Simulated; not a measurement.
## Run report: GaNH2ClF (charge −1), geometry relaxation (part 1 of 2)

The run: geometry relaxation of GaNH2ClF, charge −1, multiplicity 2. Method and program: wB97X-V/def2-SVP, UKS.

The geometry comes from this level: PBE0-D4/def2-TZVP. Figures and captions count atoms from 1; the log counts them from 0 in places.

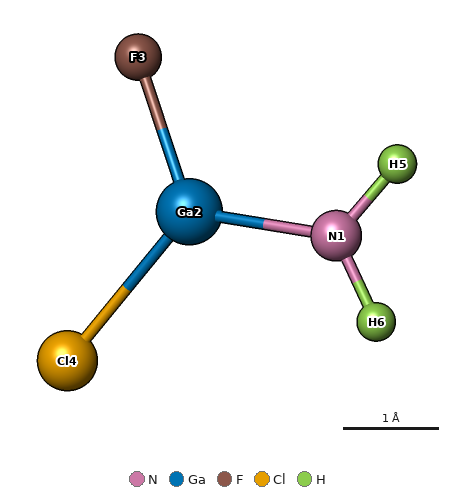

**Figure 1.** The structure as given in the input (ball-and-stick view, seen at a tilt; atoms are numbered from 1 in the order of the input). Sticks mark near contacts. Bond lengths as drawn: Cl–Ga 2.12 Å, F–Ga 1.74 Å, Ga–N 1.79 Å and H–N 1.00 to 1.01 Å.

### Input file
```yaml
crystal:
  periodic: [false, false, false]
  atoms:
    - {symbol: "N", position_ang: [-0.193400, 1.027000, -0.045900]}
    - {symbol: Ga, position_ang: [0.233000, -0.711000, 0.012900]}
    - {symbol: F, position_ang: [1.569300, -1.221300, 1.009300]}
    - {symbol: Cl, position_ang: [-0.740100, -2.208600, -1.123700]}
    - {symbol: H, position_ang: [0.201900, 1.691500, 0.596800]}
    - {symbol: H, position_ang: [-1.028600, 1.358600, -0.495600]}
basis:
  gaussian: {orbitals: def2-SVP}
total_charge: -1
magnetization: {spin_polarized: true, initial_magnetization: 1}
hamiltonian: {xc: {name: wB97X-V}}
relax: {}
```

Run on 1 thread of Arm Neoverse V2, 24 GiB of memory available, shared host.

Run as:
```bash
dft run run.yaml --threads 1 --pin off --max-ram 3480MiB --events-out events.jsonl --progress --plain --runs-dir runs
```

### The program's output
```
The last accepted step is kept in runs//last_step.txt (removed where the run ends without a failure and the disk answers)
Functional definition: wB97X-V
  name "wB97X-V"
  parameter omega = 0.3/bohr
  parameter cx = 0.167
  parameter cx1 = 0.603
  parameter cx2 = 1.194
  parameter css0 = 0.556
  parameter css1 = -0.257
  parameter cos0 = 1.219
  parameter cos1 = -1.850
  parameter b = 6.0
  parameter c = 0.01
  exchange = spin_sum(e_x_unif_sr(omega)*poly(b97_u_x, 1 - cx, cx1, cx2)) + cx*exact_x_sr(omega) + exact_x_lr(omega)
  correlation = spin_sum(e_c_pw_same_spin*poly(b97_u_same, css0, css1))
      + integral(e_c_pw_opposite_spin*poly(b97_u_opposite, cos0, cos1)) + vv10(b, c)
911 factors; integrals over basis functions are off by at most 2.5e-4 eV
237 factors; integrals over basis functions are off by at most 1.3e-6 eV
mean field evaluation 1: about -69117.3980 eV, gradient 2.5e1 eV
mean field evaluation 2: about -69117.4149 eV, gradient 2.7e1 eV
mean field evaluation 4: about -69120.0086 eV, gradient 6.4e-1 eV
mean field evaluation 8: about -69120.0317 eV, gradient 1.3e-1 eV
mean field evaluation 16: about -69120.0351 eV, gradient 1.4e-2 eV
mean field evaluation 32: about -69120.0351 eV, gradient 1.8e-5 eV
mean field -69120.03513973 eV, -2540.1144401424 hartree, gradient 1.8e-5 eV, S^2 0.752803; 2 other end points of the search recorded, 0 dependent functions left out
the calculation of the forces begins
reference -69120.03514061 eV, -2540.1144401749 hartree; 34, 33 occupied and 54, 55 virtual orbitals, 911 factors
relax step   1: F+E_penalty+E_count = -69120.03513973 eV  Δ(F+E_penalty+E_count) = +0.000e0 eV  max|allowed force component| = 1.946e0 eV/Å  Δτ_max = 0.0000 Å  (63 SCF iters, accepted)
these checks for a lower state are left out or cut short: starts, cluster_reference, orbital_swaps, neighbouring_geometries, increment
911 factors; integrals over basis functions are off by at most 2.8e-4 eV
237 factors; integrals over basis functions are off by at most 1.2e-6 eV
mean field -69121.10936877 eV, -2540.1539173315 hartree, gradient 2.2e-5 eV, S^2 0.753107; 0 other end points of the search recorded, 0 dependent functions left out
[... from here on the field's lines of each further geometry are left out, up to the last ...]
relax step   2: F+E_penalty+E_count = -69121.10936877 eV  Δ(F+E_penalty+E_count) = -1.074e0 eV  max|allowed force component| = 2.214e0 eV/Å  Δτ_max = 0.1949 Å  (41 SCF iters, accepted)
relax step   3: F+E_penalty+E_count = -69121.59712752 eV  Δ(F+E_penalty+E_count) = -4.878e-1 eV  max|allowed force component| = 9.362e-1 eV/Å  Δτ_max = 0.1965 Å  (35 SCF iters, accepted)
relax step   4: F+E_penalty+E_count = -69121.74133494 eV  Δ(F+E_penalty+E_count) = -1.442e-1 eV  max|allowed force component| = 6.814e-1 eV/Å  Δτ_max = 0.1268 Å  (36 SCF iters, accepted)
relax step   5: F+E_penalty+E_count = -69121.82378206 eV  Δ(F+E_penalty+E_count) = -8.245e-2 eV  max|allowed force component| = 3.504e-1 eV/Å  Δτ_max = 0.0808 Å  (35 SCF iters, accepted)
relax step   6: F+E_penalty+E_count = -69121.83653026 eV  Δ(F+E_penalty+E_count) = -1.275e-2 eV  max|allowed force component| = 1.689e-1 eV/Å  Δτ_max = 0.0382 Å  (31 SCF iters, accepted)
relax step   7: F+E_penalty+E_count = -69121.83426136 eV  Δ(F+E_penalty+E_count) = +2.269e-3 eV  max|allowed force component| = 1.841e-1 eV/Å  Δτ_max = 0.1086 Å  (35 SCF iters, rejected (line search))
relax step   8: F+E_penalty+E_count = -69121.84075802 eV  Δ(F+E_penalty+E_count) = -4.228e-3 eV  max|allowed force component| = 5.235e-2 eV/Å  Δτ_max = 0.0531 Å  (33 SCF iters, accepted)
relax step   9: F+E_penalty+E_count = -69121.84105863 eV  Δ(F+E_penalty+E_count) = -3.006e-4 eV  max|allowed force component| = 4.450e-2 eV/Å  Δτ_max = 0.0141 Å  (31 SCF iters, accepted)
relax step  10: F+E_penalty+E_count = -69121.84141332 eV  Δ(F+E_penalty+E_count) = -3.547e-4 eV  max|allowed force component| = 4.365e-2 eV/Å  Δτ_max = 0.0195 Å  (32 SCF iters, accepted)
relax step  11: F+E_penalty+E_count = -69121.80919599 eV  Δ(F+E_penalty+E_count) = +3.222e-2 eV  max|allowed force component| = 9.534e-1 eV/Å  Δτ_max = 0.1972 Å  (35 SCF iters, rejected (line search))
relax step  12: F+E_penalty+E_count = -69121.84194823 eV  Δ(F+E_penalty+E_count) = -5.349e-4 eV  max|allowed force component| = 3.180e-2 eV/Å  Δτ_max = 0.0244 Å  (32 SCF iters, accepted)
relax step  13: F+E_penalty+E_count = -69121.84100468 eV  Δ(F+E_penalty+E_count) = +9.436e-4 eV  max|allowed force component| = 2.943e-1 eV/Å  Δτ_max = 0.0977 Å  (33 SCF iters, rejected (line search))
relax step  14: F+E_penalty+E_count = -69121.84297104 eV  Δ(F+E_penalty+E_count) = -1.023e-3 eV  max|allowed force component| = 3.518e-2 eV/Å  Δτ_max = 0.0488 Å  (31 SCF iters, accepted)
relax step  15: F+E_penalty+E_count = -69121.84387840 eV  Δ(F+E_penalty+E_count) = -9.074e-4 eV  max|allowed force component| = 8.623e-2 eV/Å  Δτ_max = 0.0488 Å  (31 SCF iters, accepted)
relax step  16: F+E_penalty+E_count = -69121.84321065 eV  Δ(F+E_penalty+E_count) = +6.677e-4 eV  max|allowed force component| = 2.615e-1 eV/Å  Δτ_max = 0.0728 Å  (34 SCF iters, rejected (line search))
relax step  17: F+E_penalty+E_count = -69121.84470072 eV  Δ(F+E_penalty+E_count) = -8.223e-4 eV  max|allowed force component| = 4.898e-2 eV/Å  Δτ_max = 0.0283 Å  (33 SCF iters, accepted)
relax step  18: F+E_penalty+E_count = -69121.84543761 eV  Δ(F+E_penalty+E_count) = -7.369e-4 eV  max|allowed force component| = 4.386e-2 eV/Å  Δτ_max = 0.0367 Å  (31 SCF iters, accepted)
relax step  19: F+E_penalty+E_count = -69121.84631723 eV  Δ(F+E_penalty+E_count) = -8.796e-4 eV  max|allowed force component| = 8.824e-2 eV/Å  Δτ_max = 0.0549 Å  (32 SCF iters, accepted)
relax step  20: F+E_penalty+E_count = -69121.84662419 eV  Δ(F+E_penalty+E_count) = -3.070e-4 eV  max|allowed force component| = 1.632e-1 eV/Å  Δτ_max = 0.0493 Å  (33 SCF iters, accepted)
relax step  21: F+E_penalty+E_count = -69121.84749753 eV  Δ(F+E_penalty+E_count) = -8.733e-4 eV  max|allowed force component| = 9.198e-2 eV/Å  Δτ_max = 0.0146 Å  (32 SCF iters, accepted)
relax step  22: F+E_penalty+E_count = -69121.84805383 eV  Δ(F+E_penalty+E_count) = -5.563e-4 eV  max|allowed force component| = 2.756e-2 eV/Å  Δτ_max = 0.0206 Å  (33 SCF iters, accepted)
relax step  23: F+E_penalty+E_count = -69121.84799624 eV  Δ(F+E_penalty+E_count) = +5.759e-5 eV  max|allowed force component| = 4.479e-2 eV/Å  Δτ_max = 0.0130 Å  (32 SCF iters, rejected (line search))
relax step  24: F+E_penalty+E_count = -69121.84819226 eV  Δ(F+E_penalty+E_count) = -1.384e-4 eV  max|allowed force component| = 1.064e-2 eV/Å  Δτ_max = 0.0062 Å  (30 SCF iters, accepted)
relax step  25: F+E_penalty+E_count = -69121.84855718 eV  Δ(F+E_penalty+E_count) = -3.649e-4 eV  max|allowed force component| = 5.900e-2 eV/Å  Δτ_max = 0.0521 Å  (33 SCF iters, accepted)
relax step  26: F+E_penalty+E_count = -69121.84841086 eV  Δ(F+E_penalty+E_count) = +1.463e-4 eV  max|allowed force component| = 6.007e-2 eV/Å  Δτ_max = 0.0334 Å  (32 SCF iters, rejected (line search))
relax step  27: F+E_penalty+E_count = -69121.84878338 eV  Δ(F+E_penalty+E_count) = -2.262e-4 eV  max|allowed force component| = 7.709e-3 eV/Å  Δτ_max = 0.0163 Å  (32 SCF iters, accepted)
relax step  28: F+E_penalty+E_count = -69121.84884614 eV  Δ(F+E_penalty+E_count) = -6.276e-5 eV  max|allowed force component| = 1.118e-2 eV/Å  Δτ_max = 0.0205 Å  (32 SCF iters, accepted)
relax step  29: F+E_penalty+E_count = -69121.84886021 eV  Δ(F+E_penalty+E_count) = -1.408e-5 eV  max|allowed force component| = 1.361e-2 eV/Å  Δτ_max = 0.0160 Å  (32 SCF iters, accepted)
the calculation of the forces begins
reference -69121.84886443 eV, -2540.1810932959 hartree; 34, 33 occupied and 54, 55 virtual orbitals, 912 factors
relax step  30: F+E_penalty+E_count = -69121.84886530 eV  Δ(F+E_penalty+E_count) = -5.086e-6 eV  max|allowed force component| = 8.045e-3 eV/Å  Δτ_max = 0.0043 Å  (30 SCF iters, accepted)
```

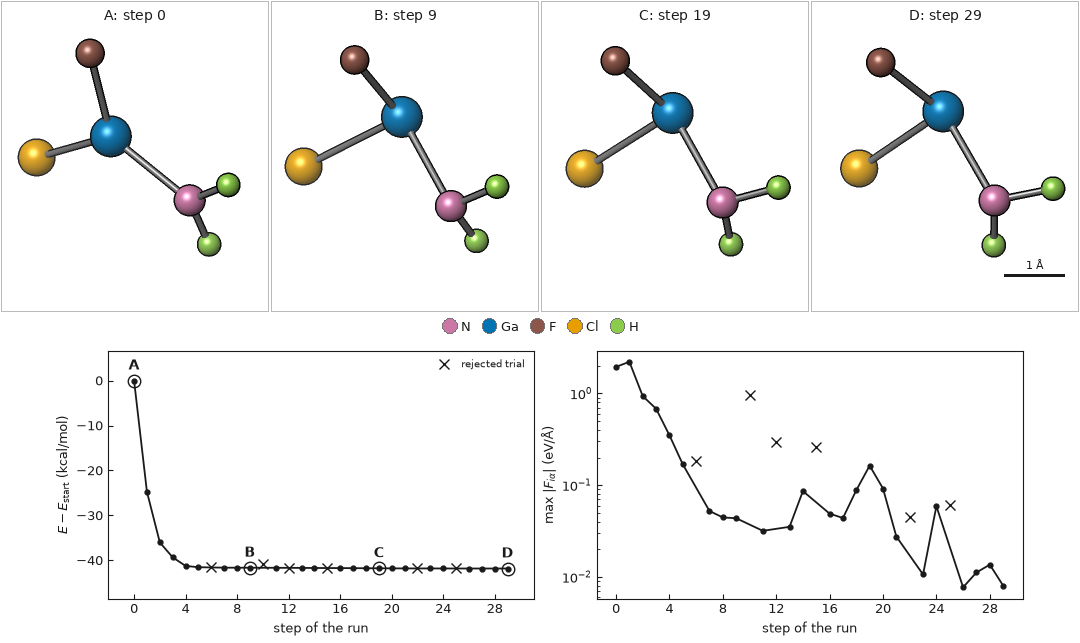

**Figure 2.** Frames of the relaxation (ball-and-stick view, seen at a tilt) above the curves, on which the letters mark them (the first geometry is step 0 here and step 1 in the log).

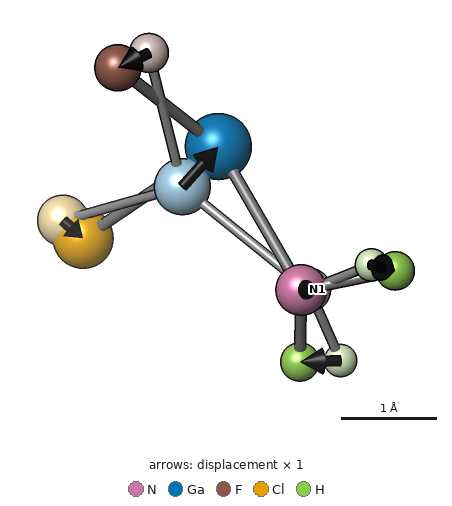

**Figure 3.** Start (faint) and end (solid) with the displacements as black arrows, at true length (ball-and-stick view, seen at a tilt). The two geometries are laid on each other by the best rigid fit. Ga2 moves most after the best rigid fit: 0.58 Å. Largest moves by element: Ga 0.58 Å, H 0.44 Å, F 0.39 Å, Cl 0.28 Å, N 0.22 Å. Distances before and after: Ga2–Cl4 2.117 → 2.300 Å, N1–Ga2 1.791 → 1.921 Å, Ga2–F3 1.743 → 1.813 Å, N1–H6 1.005 → 1.024 Å. Among the angles that change: N1–Ga2–Cl4 124.0° → 103.3°, Ga2–N1–H6 122.2° → 107.1°, Ga2–N1–H5 121.8° → 110.4°. After 29 geometry steps the energy has fallen by 41.8 kcal/mol. Largest force component: 1.9 eV/Å at the start, 0.008 eV/Å at the end. The line search rejected the trial steps at points 6, 10, 12, 15, 22, 25 (counted from 0) and went back. (Atoms are counted from 1 in the order of the input.)

```
912 factors; integrals over basis functions are off by at most 3.2e-4 eV
237 factors; integrals over basis functions are off by at most 9.0e-7 eV
mean field -69121.84886530 eV, -2540.1810933278 hartree, gradient 2.3e-5 eV, S^2 0.753125; 1 other end points of the search recorded, 0 dependent functions left out
the calculation of the forces begins
reference -69121.84886443 eV, -2540.1810932959 hartree; 34, 33 occupied and 54, 55 virtual orbitals, 912 factors
Total energy: -69121.84886443 eV, -2540.1810932959 hartree
Atom 0 at     0.022206     1.070614    -0.087726 Å, force    -0.006137     0.003597    -0.000796 eV/Å
Atom 1 at     0.066327    -0.733085     0.571870 Å, force     0.000946     0.000349     0.008045 eV/Å
Atom 2 at     1.782772    -1.296021     0.724492 Å, force    -0.003434    -0.000266    -0.003583 eV/Å
Atom 3 at    -0.849384    -1.948466    -1.152647 Å, force     0.002799     0.000815    -0.001410 eV/Å
Atom 4 at    -0.234346     1.718465     0.660915 Å, force     0.002129    -0.005352    -0.005971 eV/Å
Atom 5 at    -0.745474     1.124693    -0.763104 Å, force     0.003697     0.000858     0.003716 eV/Å
Dipole moment:    -0.364547     0.316233     0.155170 e Å
```

### Trajectory as extended XYZ (Å, eV, eV/Å), 30 frames, from step=1 to step=30
```
6
Properties=species:S:1:pos:R:3:forces:R:3 step=1 energy=-69120.03514
N    -0.1934    1.0270   -0.0459    0.1654   1.2700  -0.6328
Ga    0.2330   -0.7110    0.0129   -0.4955   0.2264   1.3905
F     1.5693   -1.2213    1.0093    1.9343  -0.4638   0.9419
Cl   -0.7401   -2.2086   -1.1237   -1.1834  -1.9465  -1.8967
H     0.2019    1.6915    0.5968    0.2248   0.5663   0.4850
H    -1.0286    1.3586   -0.4956   -0.6456   0.3475  -0.2879
6
Properties=species:S:1:pos:R:3:forces:R:3 step=2 energy=-69121.10937
N    -0.1601    1.0601   -0.0853    0.5967   0.9036  -0.9685
Ga    0.1331   -0.7468    0.1765   -1.5649  -0.7480   2.2137
F     1.6651   -1.2116    0.9969    0.8816   0.1371  -0.4541
Cl   -0.7641   -2.2724   -1.2284    0.1805  -0.1956  -0.9226
H     0.1983    1.7247    0.5984   -0.1291  -0.0691  -0.0229
H    -1.0303    1.3821   -0.5042    0.0351  -0.0279   0.1543
6
Properties=species:S:1:pos:R:3:forces:R:3 step=3 energy=-69121.59713
N    -0.1348    1.0726   -0.1186    0.3679   0.1114  -0.4636
Ga    0.0263   -0.7730    0.3393   -0.1642  -0.5191   0.9362
F     1.7264   -1.2064    0.9600   -0.5739   0.3534  -0.6343
Cl   -0.7506   -2.2865   -1.3011    0.3560   0.4388   0.0564
H     0.2053    1.7416    0.5821   -0.2706  -0.2625  -0.2079
H    -1.0305    1.3878   -0.5080    0.2847  -0.1220   0.3132
6
Properties=species:S:1:pos:R:3:forces:R:3 step=4 energy=-69121.74133
N    -0.1375    1.0303   -0.1548    0.1299   0.1442  -0.1563
Ga   -0.0306   -0.7881    0.4395    0.1834  -0.3423   0.1880
F     1.7051   -1.1853    0.9694   -0.6814   0.2774  -0.4239
Cl   -0.6970   -2.1862   -1.3476    0.2472   0.3412   0.3072
H     0.2818    1.7228    0.4828   -0.3714  -0.2953  -0.2306
H    -1.0797    1.3427   -0.4355    0.4922  -0.1251   0.3156
6
Properties=species:S:1:pos:R:3:forces:R:3 step=5 energy=-69121.82378
N    -0.1036    0.9991   -0.1824   -0.0292   0.2253  -0.0396
Ga   -0.0796   -0.7879    0.4903    0.2963  -0.1977  -0.0930
F     1.6687   -1.1429    0.9110   -0.3504   0.0608  -0.0822
Cl   -0.6623   -2.1180   -1.3217    0.0490   0.0930   0.1881
H     0.2723    1.6836    0.4853   -0.2013  -0.1669  -0.1160
H    -1.0534    1.3024   -0.4287    0.2356  -0.0145   0.1427
```

Timing: the run behind this (6 atoms in its input) needed 7.8 min (wall time) on one thread of Arm Neoverse V2. The machine was shared, and the program was a development build.
